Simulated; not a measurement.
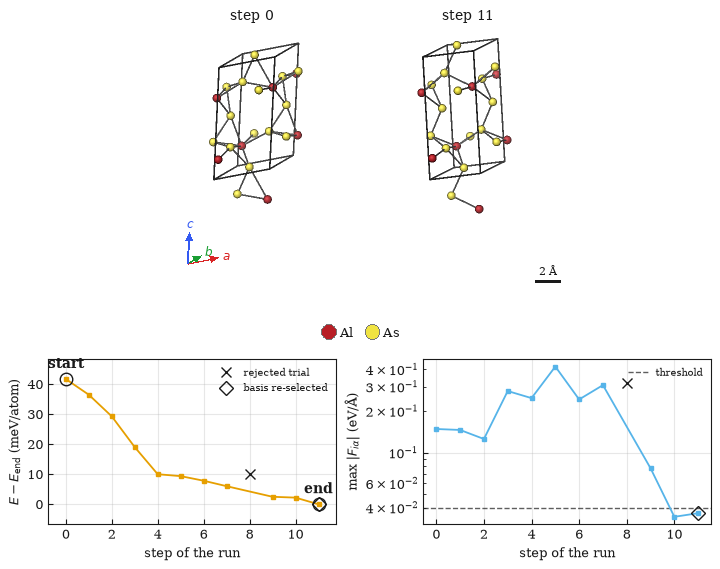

First and last geometry of a relaxation of crystalline AlAs$_{3}$ (a generated structure, set up in P1) (coarse preliminary run), with the history of the run. A ball-and-stick model of the cell of the calculation, seen slightly off an axis.

The calculation used DFT PBE, scalar-relativistic, plane waves, PAW.

Input
```yaml
crystal:
  lattice:
    - [4.6456611429, 0.0, 0.0]
    - [1.8930588983, 5.0593532437, 0.0]
    - [2.1743617546, 0.4499273428, 8.9338268494]
  atoms:
    - { symbol: Al, position: [0.8715640191, 0.276080691, 0.7063639475] }
    - { symbol: Al, position: [0.1663839286, 0.7460896914, 0.194008703] }
    - { symbol: As, position: [0.2583102597, 0.4297743865, 0.7946860867] }
    - { symbol: As, position: [0.7166513326, 0.579735436, 0.2918027989] }
    - { symbol: As, position: [0.4790747755, 0.367381666, 0.0220019737] }
    - { symbol: As, position: [0.0006803555, 0.5962133954, 0.4980516778] }
    - { symbol: As, position: [0.8072493452, 0.8316227715, 0.7430856855] }
    - { symbol: As, position: [0.200085984, 0.1731019622, 0.2499991267] }
basis:
  ecutwfc: 420
kpoints:
  mp_grid: { grid: [4, 4, 2] }
hamiltonian:
  xc: pbe
scf:
  occupations: { method: gaussian, width: 0.1 }
  lower_state_search: "off"
output:
  forces: true
  stress: true
  eigenvalues: true
relax:
  adjacent_minimum: "off"
  f_tol: 0.04
  max_steps: 70
  cell: { stress_tol: 0.4 }
```

Launched with:
```bash
dft run input.yaml --threads 1 --pin off --max-ram 2560MiB --backend cpu --events-out ev --progress --plain --runs-dir out
```

> Did the run converge, and what did it change?

It converged. The largest move relative to the cell is that of As6, 0.54 Å along [2 −3 1]. Largest moves by element: As 0.54 Å, Al 0.34 Å. The volume changes by +0.2 %, with a 4.646 → 4.161 Å (−10.4 %), b 5.402 → 5.480 Å (+1.5 %), c 9.206 → 10.076 Å (+9.5 %), α 82.6° → 86.4°, β 76.3° → 86.3°, γ 69.5° → 66.6°. Some distances before and after: Al2–As6 2.814 → 3.727 Å, Al1–As5 3.041 → 3.604 Å, As6–As8 3.187 → 3.498 Å, Al2–As4 2.724 → 2.607 Å. Among the angles between lasting bonds that change: Al2–As4–As6 67.4° → 95.8°, As3–Al1–As6 107.6° → 129.3°, As3–Al1–As3 127.9° → 106.6°. The space group stays P1 (No. 1). After 9 accepted moves (11 points after the start) the energy has fallen by 41.7 meV per atom. Largest force component: 0.15 eV/Å at the start, 0.036 eV/Å at the end. The pressure goes from 0.20 to 0.10 GPa. The line search rejected the trial step at point 8 of the run, counted from 0. At 1 point the geometry stayed and the basis and grid were re-selected for the new cell (energy shift of 2.2 meV per atom at most each time).

The PBE cell relaxation behind this (8 atoms in its input) took 4.9 min (wall time) on one thread of Arm Neoverse V1, with a peak memory of 0.49 GiB. The host was shared with other jobs. The program was a development build.
